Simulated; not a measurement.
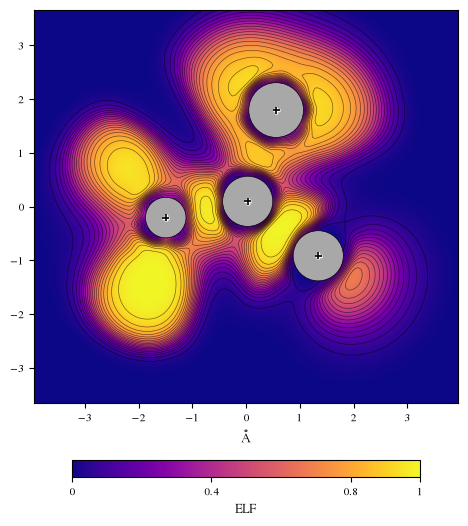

The ELF on a plane through atoms (crosses mark nuclei in the plane; grey discs cover the cores).

The calculation used an electronic-structure code, RKS PBE0-D4/def2-TZVPP.

Candidates:
A. CH5B2Cl (SMILES BB(C)Cl)
B. C2H2F2O (SMILES OC=C(F)F)
C. GeH6O2Si (SMILES O[SiH](O)[GeH3])

### Which candidate gave the map?

Candidate A: CH5B2Cl on the plane of atoms B1, B2 and Cl4, which holds B, C and Cl. C–B (1.56 Å): the ELF peaks at about 0.95 between the atoms, as expected for a covalent bond. B–B (1.66 Å): the ELF peaks at about 1 between the atoms; localised, covalent bonding.

Time and hardware: 3 timed runs behind this (PBE0-D4/def2-TZVPP single point) needed 2.3 to 3.3 s of wall time each, on 2 to 4 threads of Arm Neoverse V1. Shared hosts; development build.
